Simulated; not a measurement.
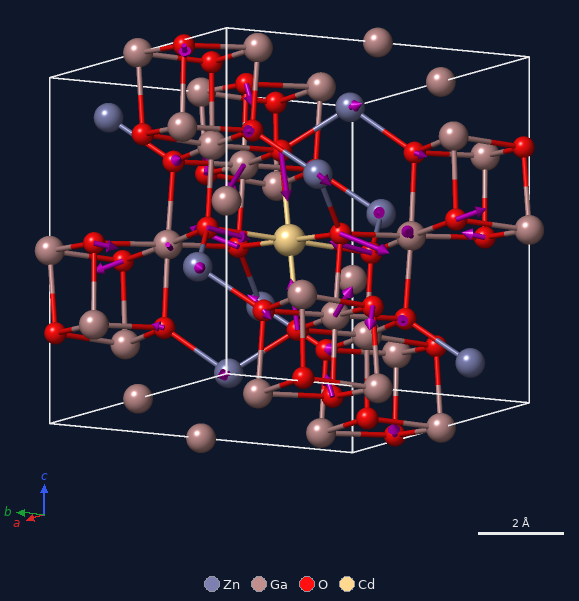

This is a relaxation of a defect cell of composition Zn₈Ga₁₅O₃₂Cd. The starting structure is drawn; purple arrows show the displacements, 30 times their true length.

The picture is a ball-and-stick view of the cell of the calculation, seen from a free direction.

Method: DFT, HSE06, PAW, plane waves. Settings: plane-wave cutoff 420 eV; k-point mesh 1 × 1 × 1; mesh shifted by (0.25, 0.25, 0.25); collinear spin; atoms relaxed in a fixed cell; force threshold 0.03 eV/Å; at most 80 steps.

**Which element moves most?**

Oxygen: up to 0.051 Å, against 0.033 Å for gallium.

**What happened in the run?**

The largest moves, 0.051 Å, are those of O atoms. Largest moves by element: O 0.051 Å, Ga 0.033 Å, Zn 0.015 Å, Cd 0.001 Å. The lattice vectors keep their values. Among the contacts that change: Cd–O 2.182 → 2.225 Å, Cd–O 2.179 → 2.140 Å, Ga–O 1.977 → 1.938 Å, O–Zn 1.954 → 1.982 Å. Bond angles that change, for instance: O–Ga–O 92.9° → 90.3°. After 3 geometry steps the energy has fallen by 0.135 eV per cell of the calculation. Largest force component: 0.42 eV/Å at the start, 0.021 eV/Å at the end.

Limits of the set-up: the periodic images lie only 8.3 Å apart, so the values are limited by the cell's size.

Run time: the HSE06 relaxation behind this (56 atoms in its input) took 92 s (wall time) on one NVIDIA GB300 GPU, with 8 threads of Arm Neoverse V2. The command was `dft run in.yaml --threads 8 --pin off --max-ram 118750MiB --runs-dir r --events-out ev --progress --plain --backend cuda --devices 0,`. The host was shared, and the program was a development build.
